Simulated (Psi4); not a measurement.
# Run report: CH₆Sn (charge +1), energy and gradient calculation

CH₆Sn, charge +1, multiplicity 2, computed with revPBE/def2-SVP, UKS (Psi4 1.11).

The run did not end well. The geometry is that of the parent species in another charge or spin state. The geometry comes from this level: GFN2-xTB.

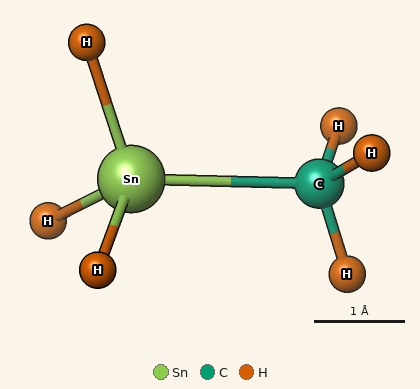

*The input geometry (ball-and-stick view, seen at a tilt). Sticks mark near contacts.*

Bond lengths as drawn: C–H 1.08 Å, C–Sn 2.15 Å and H–Sn 1.66 Å.

The input (run.py)
```python
import psi4

psi4.set_memory('1600 MB')
psi4.set_num_threads(1)
psi4.set_output_file('run.log', False)

with open('ch6sn.xyz') as f:
    atoms = ''.join(f.readlines()[2:])
m = psi4.geometry('1 2\n' + atoms + 'symmetry c1')

psi4.set_options({
    'reference': 'uks',
    'puream': True,
    'e_convergence': 1e-09,
    'd_convergence': 1e-06,
    'scf_type': 'pk',
    'dft_radial_points': 99,
    'dft_spherical_points': 590,
    'maxiter': 150,
    'level_shift': 0.3,
    'level_shift_cutoff': 1e-09,
})

result = psi4.gradient('revpbe/def2-SVP')
print('gradient / Eh bohr^-1')
print(result.np.round(6))
for k, v in sorted(psi4.core.scalar_variables().items()):
    print(f'{k:45s} {v:18.10f}')
```

File ch6sn.xyz
```
8
CH6Sn
Sn    -0.000920     0.003050    -0.985350
C      0.001870    -0.004250     1.160290
H     -1.011380     0.046020     1.542100
H      0.553080     0.847680     1.541410
H      0.465660    -0.908820     1.535730
H      1.538140    -0.016350    -1.601740
H     -0.754420     1.350160    -1.591220
H     -0.792040    -1.317480    -1.601220
```

Machine: 1 thread of Intel Xeon @ 2.50GHz (Skylake/Cascade Lake), 16 GiB of memory available, shared host.

Launched with:
```bash
python run.py
```

Log
```
h
    h
    h

    -----------------------------------------------------------------------

    Memory:     1.5 GiB
    Threads:    1
                ecpint, einsums, f̶o̶r̶t̶e̶, gauxc, gcp, g̶d̶m̶a̶, geometric, g̶p̶u̶_̶d̶f̶c̶c̶,
                i̶n̶t̶e̶g̶r̶a̶t̶o̶r̶x̶x̶, i̶p̶i̶, libefp, m̶d̶i̶, m̶p̶2̶d̶, m̶r̶c̶c̶, ooo,
                o̶p̶e̶n̶f̶e̶r̶m̶i̶o̶n̶p̶s̶i̶4̶, pcmsolver, p̶s̶i̶4̶f̶o̶c̶k̶c̶i̶, p̶s̶i̶x̶a̶s̶,
                p̶y̶e̶i̶n̶s̶u̶m̶s̶, r̶e̶s̶p̶, s̶i̶m̶i̶n̶t̶, s̶n̶s̶m̶p̶2̶,
                v̶2̶r̶d̶m̶_̶c̶a̶s̶s̶c̶f̶

gradient() will perform analytic gradient computation.

   => Loading Basis Set <=

    Name: DEF2-SVP
    Role: ORBITAL
    Keyword: BASIS

    !!!  WARNING: ECP capability is in beta. Please check occupations closely.  !!!

         ---------------------------------------------------------
                                   SCF
                              UKS Reference
                        1 Threads,   1525 MiB Core
         ---------------------------------------------------------

  ==> Geometry <==

    Molecular point group: c1
    Full point group: C1

    Geometry (in Angstrom), charge = 1, multiplicity = 2:

       Center              X                  Y                   Z               Mass
    ------------   -----------------  -----------------  -----------------  -----------------
         SN          -0.000276012441     0.000759872231    -0.228560546007   119.902201630000
         C            0.002513987559    -0.006540127769     1.917079453993    12.000000000000
         H           -1.010736012441     0.043729872231     2.298889453993     1.007825032230
         H            0.553723987559     0.845389872231     2.298199453993     1.007825032230
         H            0.466303987559    -0.911110127769     2.292519453993     1.007825032230
         H            1.538783987559    -0.018640127769    -0.844950546007     1.007825032230
         H           -0.753776012441     1.347869872231    -0.834430546007     1.007825032230
         H           -0.791396012441    -1.319770127769    -0.844430546007     1.007825032230

  Running in c1 symmetry.

  Rotational constants: A =      1.63772  B =      0.22905  C =      0.22904 [cm^-1]
  Rotational constants: A =  49097.52022  B =   6866.76899  C =   6866.45669 [MHz]
  Nuclear repulsion =   81.073786860285239

  Charge       = 1
  Multiplicity = 2
  Electrons    = 33
  Nalpha       = 17
  Nbeta        = 16

  ==> Algorithm <==

  SCF Algorithm Type is PK.
  DIIS enabled.
  MOM disabled.
  Fractional occupation disabled.
  Guess Type is SAD.
  Energy threshold   = 1.00e-09
  Density threshold  = 1.00e-06
  Integral threshold = 1.00e-12

  ==> Primary Basis <==

  Basis Set: DEF2-SVP
    Blend: DEF2-SVP
    Number of shells: 34
    Number of basis functions: 70
    Number of Cartesian functions: 73
    Spherical Harmonics?: true
    Max angular momentum: 2

  Core potential: DEF2-SVP
    Number of shells: 4
    Number of ECP primitives: 18
    Number of ECP core electrons: 28
    Max angular momentum: 3

  ==> DFT Potential <==

   => LibXC <=

    Version 7.1.2

   => Composite Functional: REVPBE <=

    revPBE GGA Exchange-Correlation Functional

    Deriv               =              1
    GGA                 =           TRUE
    Meta                =          FALSE

    Exchange Hybrid     =          FALSE
    MP2 Hybrid          =          FALSE

   => Exchange Functionals <=

    1.0000   XC_GGA_X_PBE_R

   => Correlation Functionals <=

    1.0000     XC_GGA_C_PBE

   => LibXC Density Thresholds  <==

    XC_GGA_C_PBE:  1.00E-12
    XC_GGA_X_PBE_R:  1.00E-15

   => Molecular Quadrature <=

    Radial Scheme          =       TREUTLER
    Pruning Scheme         =           NONE
    Nuclear Scheme         =       TREUTLER

    Blocking Scheme        =         OCTREE
    BS radius alpha        =              1
    Pruning alpha          =              1
    Radial Points          =             99
    Spherical Points       =            590
    Total Points           =         444041
    Total Blocks           =           3189
    Max Points             =            256
    Max Functions          =             70
    Weights Tolerance      =       1.00E-15

  ==> Integral Setup <==

  Using in-core PK algorithm.
   Calculation information:
      Number of atoms:                   8
      Number of AO shells:              34
      Number of primitives:             65
      Number of atomic orbitals:        73
      Number of basis functions:        70

      Integral cutoff                 1.00e-12
      Number of threads:                 1

  Performing in-core PK
  Using 6177710 doubles for integral storage.
  We computed 176087 shell quartets total.
  Whereas there are 177310 unique shell quartets.

  ==> DiskJK: Disk-Based J/K Matrices <==

    J tasked:                  Yes
    K tasked:                   No
    wK tasked:                  No
    Memory [MiB]:              364
    Schwarz Cutoff:          1E-12

  Cached 100.0% of DFT collocation blocks in 0.762 [GiB].

  Minimum eigenvalue in the overlap matrix is 1.2737429341E-02.
  Reciprocal condition number of the overlap matrix is 2.4383900019E-03.
    Using symmetric orthogonalization.

  ==> Pre-Iterations <==

  SCF Guess: Superposition of Atomic Densities via on-the-fly atomic UHF (no occupation information).

   -------------------------
    Irrep   Nso     Nmo
   -------------------------
     A         70      70
   -------------------------
    Total      70      70
   -------------------------

  ==> Iterations <==

                        Total Energy        Delta E     RMS |[F,P]|

   @UKS iter SAD:  -254.52880135592576   -2.54529e+02   0.00000e+00
   @UKS iter   1:  -255.21634420869219   -6.87543e-01   1.13207e-02 ADIIS/DIIS/SHIFT
   @UKS iter   2:  -255.29851642678611   -8.21722e-02   9.61566e-03 ADIIS/DIIS/SHIFT
   @UKS iter   3:  -255.53728439428210   -2.38768e-01   3.31096e-03 ADIIS/DIIS/SHIFT
   @UKS iter   4:  -255.56875784103755   -3.14734e-02   1.02249e-03 ADIIS/DIIS/SHIFT
   @UKS iter   5:  -255.57271752213856   -3.95968e-03   2.66894e-04 ADIIS/DIIS/SHIFT
   @UKS iter   6:  -255.57345971732400   -7.42195e-04   1.46995e-04 ADIIS/DIIS/SHIFT
   @UKS iter   7:  -255.57397886396737   -5.19147e-04   1.27450e-04 ADIIS/DIIS/SHIFT
   @UKS iter   8:  -255.57447391225884   -4.95048e-04   1.26247e-04 ADIIS/DIIS/SHIFT
   @UKS iter   9:  -255.57497826171533   -5.04349e-04   1.46033e-04 ADIIS/DIIS/SHIFT
   @UKS iter  10:  -255.57551258089831   -5.34319e-04   1.78651e-04 ADIIS/DIIS/SHIFT
   @UKS iter  11:  -255.57607537181372   -5.62791e-04   2.23277e-04 ADIIS/DIIS/SHIFT
   @UKS iter  12:  -255.57668238520620   -6.07013e-04   2.65756e-04 ADIIS/DIIS/SHIFT
   @UKS iter  13:  -255.57738018802735   -6.97803e-04   2.83198e-04 ADIIS/DIIS/SHIFT
   @UKS iter  14:  -255.57801822837303   -6.38040e-04   3.39063e-04 ADIIS/DIIS/SHIFT
   @UKS iter  15:  -255.57892617598597   -9.07948e-04   2.92695e-04 ADIIS/DIIS/SHIFT
   @UKS iter  16:  -255.57980878207866   -8.82606e-04   2.47517e-04 ADIIS/DIIS/SHIFT
   @UKS iter  17:  -255.58051764222813   -7.08860e-04   2.66878e-04 ADIIS/DIIS/SHIFT
   @UKS iter  18:  -255.58124864152791   -7.30999e-04   2.56529e-04 ADIIS/DIIS/SHIFT
   @UKS iter  19:  -255.58198090245759   -7.32261e-04   2.06072e-04 ADIIS/DIIS/SHIFT
   @UKS iter  20:  -255.58221375776424   -2.32855e-04   3.27166e-04 ADIIS/DIIS/SHIFT
   @UKS iter  21:  -255.58234245649783   -1.28699e-04   4.12171e-04 ADIIS/DIIS/SHIFT
   @UKS iter  22:  -255.58224798006304    9.44764e-05   5.19639e-04 ADIIS/DIIS/SHIFT
   @UKS iter  23:  -255.58314752205604   -8.99542e-04   3.53118e-04 ADIIS/DIIS/SHIFT
   @UKS iter  24:  -255.57950750605369    3.64002e-03   1.02984e-03 ADIIS/DIIS/SHIFT
   @UKS iter  25:  -255.57692146982347    2.58604e-03   1.27692e-03 ADIIS/DIIS/SHIFT
   @UKS iter  26:  -255.57422521783354    2.69625e-03   1.48572e-03 ADIIS/DIIS/SHIFT
   @UKS iter  27:  -255.57833154811405   -4.10633e-03   1.10166e-03 ADIIS/DIIS/SHIFT
   @UKS iter  28:  -255.58305050311662   -4.71896e-03   4.43220e-04 ADIIS/DIIS/SHIFT
   @UKS iter  29:  -255.58387925023064   -8.28747e-04   3.19564e-04 ADIIS/DIIS/SHIFT
   @UKS iter  30:  -255.58386179120640    1.74590e-05   4.07789e-04 ADIIS/DIIS/SHIFT
   @UKS iter  31:  -255.58413876176243   -2.76971e-04   3.82937e-04 ADIIS/DIIS/SHIFT
   @UKS iter  32:  -255.58432108324624   -1.82321e-04   3.79982e-04 ADIIS/DIIS/SHIFT
   @UKS iter  33:  -255.58447907317003   -1.57990e-04   3.74648e-04 ADIIS/DIIS/SHIFT
   @UKS iter  34:  -255.58481330497671   -3.34232e-04   3.05258e-04 ADIIS/DIIS/SHIFT
   @UKS iter  35:  -255.58484804835376   -3.47434e-05   3.39983e-04 ADIIS/DIIS/SHIFT
   @UKS iter  36:  -255.58494992967709   -1.01881e-04   3.39420e-04 ADIIS/DIIS/SHIFT
   @UKS iter  37:  -255.58499623739098   -4.63077e-05   3.53672e-04 ADIIS/DIIS/SHIFT
   @UKS iter  38:  -255.58501628529228   -2.00479e-05   3.69768e-04 ADIIS/DIIS/SHIFT
   @UKS iter  39:  -255.58508309728336   -6.68120e-05   3.70530e-04 ADIIS/DIIS/SHIFT
   @UKS iter  40:  -255.58531935294596   -2.36256e-04   3.11757e-04 ADIIS/DIIS/SHIFT
   @UKS iter  41:  -255.58533764437374   -1.82914e-05   3.29779e-04 ADIIS/DIIS/SHIFT
   @UKS iter  42:  -255.58536560001275   -2.79556e-05   3.38601e-04 ADIIS/DIIS/SHIFT
   @UKS iter  43:  -255.58546712906875   -1.01529e-04   3.18757e-04 ADIIS/DIIS/SHIFT
   @UKS iter  44:  -255.58553678166399   -6.96526e-05   3.07939e-04 ADIIS/DIIS/SHIFT
   @UKS iter  45:  -255.58563254761242   -9.57659e-05   2.88889e-04 ADIIS/DIIS/SHIFT
   @UKS iter  46:  -255.58569689809173   -6.43505e-05   2.77799e-04 ADIIS/DIIS/SHIFT
   @UKS iter  47:  -255.58563395097985    6.29471e-05   3.17228e-04 ADIIS/DIIS/SHIFT
   @UKS iter  48:  -255.58570250995930   -6.85590e-05   2.98803e-04 ADIIS/DIIS/SHIFT
   @UKS iter  49:  -255.58576609478732   -6.35848e-05   2.83421e-04 ADIIS/DIIS/SHIFT
   @UKS iter  50:  -255.58583081216179   -6.47174e-05   2.66085e-04 ADIIS/DIIS/SHIFT
   @UKS iter  51:  -255.58588243247030   -5.16203e-05   2.54632e-04 ADIIS/DIIS/SHIFT
   @UKS iter  52:  -255.58592927780569   -4.68453e-05   2.42824e-04 ADIIS/DIIS/SHIFT
   @UKS iter  53:  -255.58597548404020   -4.62062e-05   2.29831e-04 ADIIS/DIIS/SHIFT
```

What the run reported

```tsv
quantity	value
outcome	stopped at the time limit
wall time	93 s
peak memory	1.1 GiB
```

Diagnosis

The run was cut off by its time limit, so the output is incomplete. The record of the run, not the program, notes: occupations held by overlap or a lasting level shift; may not be the lowest state.
